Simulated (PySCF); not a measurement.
# CH₈ClO₂Si₃ (doublet): what the fields show

The calculation's input:

```
{"job": {"kind": "epr", "basis": "pcH-1"}, "charge": 0, "multiplicity": 2}
C      1.001910     1.663903    -1.052632
Si     0.290182     0.902801     0.524687
O      1.099870    -0.417049     0.965240
Si     1.557839    -1.986226     0.916604
O     -1.262935     0.504886     0.209313
Si    -2.487056    -0.519571     0.033214
Cl    -1.827084    -2.283227    -0.653651
H      0.472857     2.574451    -1.316770
H      2.050101     1.915646    -0.924913
H      0.924474     0.981845    -1.896305
H      0.242840     1.744448     1.709576
H      2.869423    -1.962643     1.549757
H      1.502047    -2.471402    -0.454390
H     -3.095382    -0.735984     1.338563
H     -3.343500     0.096111    -0.970205
```

Launched as:

```sh
OMP_NUM_THREADS=1 python probes_run.py task.json out
```

Geometry: GFN2-xTB.

These are results of UKS B3LYP, pcH-1 on C Cl H O Si, non-relativistic, mean-field spin-orbit, GIAO in PySCF 2.14.0, density-fitted response routines, not measurements.

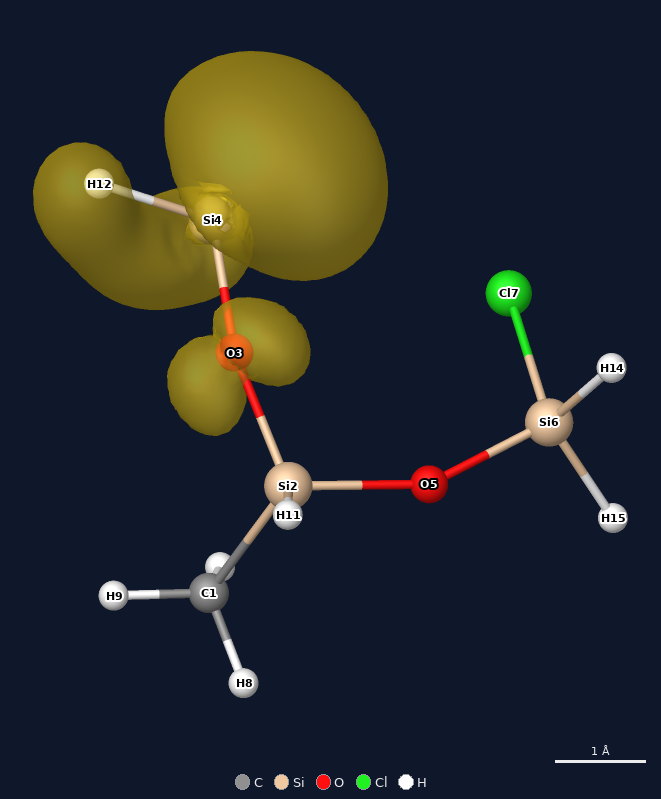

Figure 1. Isosurface of the spin density at +0.015 e/Å³ (yellow), seen across its widest extent.

**Describe the spin distribution.**

The unpaired spin (1 electron) lies mostly on Si4 (about 0.8) and O3 (about 0.1), in electrons by Hirshfeld's partition.

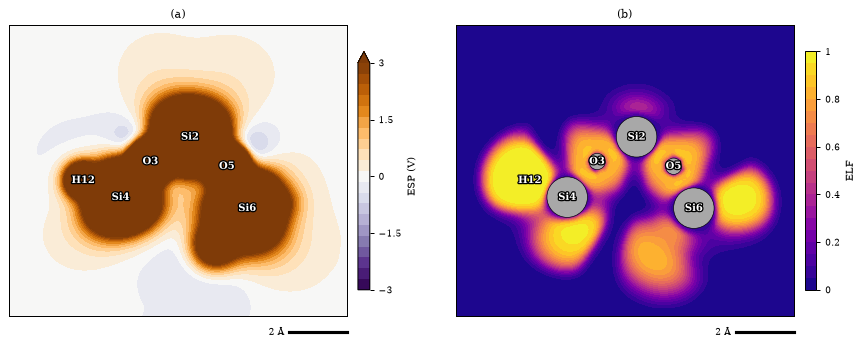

Figure 2. (a) molecular electrostatic potential; (b) electron localisation function on the plane of atoms Si2, O5 and Si6. Grey discs cover the atomic cores in the ELF map.

**Interpret the plot.**

The section cuts through Si, O and H sites.
Si–O (1.61 Å): the ELF peaks at about 0.85 between the atoms (a short, strongly polar bond).
Si–H (1.46 Å): the ELF climbs to about 1 towards the hydrogen, as it does in any bond to H.
The ELF also peaks beside Cl7, Si4, O5 and O3, away from the bonds: non-bonding electrons, paired or unpaired.
In this plane, outside the dense part of the molecule, the potential is most negative (−0.7 V) near O5.

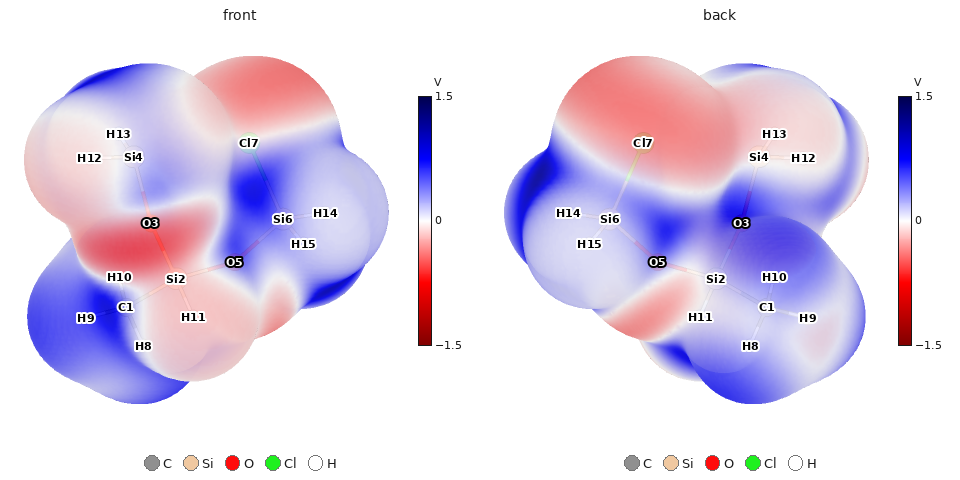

Figure 3. The molecular electrostatic potential painted on the density surface at 0.001 e/bohr³, seen from the front and from behind; the colour scale runs from red (negative) to blue (positive).

**Describe the electrostatic potential map.**

The most negative region (about −0.5 V) lies over O3, the most positive (about +1.0 V) over Si6.

The PySCF run behind this (15 atoms in its input) took 1.8 min (wall time) on one thread of Arm Neoverse V2, with a peak memory of 1 GiB. The host was shared, so the time is rough.
